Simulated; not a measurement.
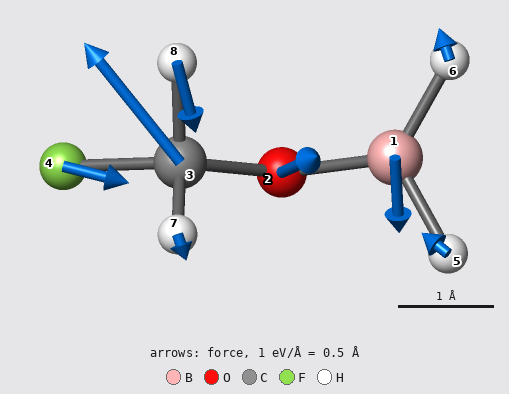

Starting geometry of CH₄BFO with the computed forces as blue arrows. Style: ball-and-stick. Shown face on.

The run was meant to prepare an end point of a later path (torsion) calculation, from a guessed geometry; whether the relaxed structure still is that end point isn't judged here.

These are results of RKS B3LYP-D4/def2-SVP, not measurements. Settings: no spin polarisation; force threshold 0.015 eV/Å; at most 40 steps.

**Is this structure relaxed? If not, where do the atoms go?**

It isn't relaxed: the largest force vector, on C3, is 3.25 eV/Å. The final displacements follow the starting forces only in part (cosine between the two patterns 0.30). O2 moves most after the best rigid fit: 1.07 Å. By element the largest moves are O 1.07 Å, H 0.84 Å, F 0.71 Å, C 0.20 Å, B 0.07 Å. Near-neighbour distances that change, for instance: C3–H8 1.179 → 1.102 Å, B1–O2 1.422 → 1.351 Å, C3–F4 1.399 → 1.362 Å, B1–H5 1.245 → 1.211 Å. Bond angles that change, for instance: B1–O2–C3 107.3° → 122.3°, O2–B1–H6 125.1° → 116.9°, H5–B1–H6 115.5° → 123.2°. Among other motions, groups turn about B1–O2 by about 95°, O2–C3 by about 85°. The energy falls by 1.133 eV in 19 accepted moves (21 points after the start). Largest force component: 2.9 eV/Å at the start, 0.0087 eV/Å at the end. The line search rejected the trial steps at points 10, 19 of the run, counted from 0. Cost: 4 min on 1 thread of Intel(R) Xeon(R) Processor @ 2.50GHz (Skylake/Cascade Lake), on a shared host, peak memory 0.15 GiB.
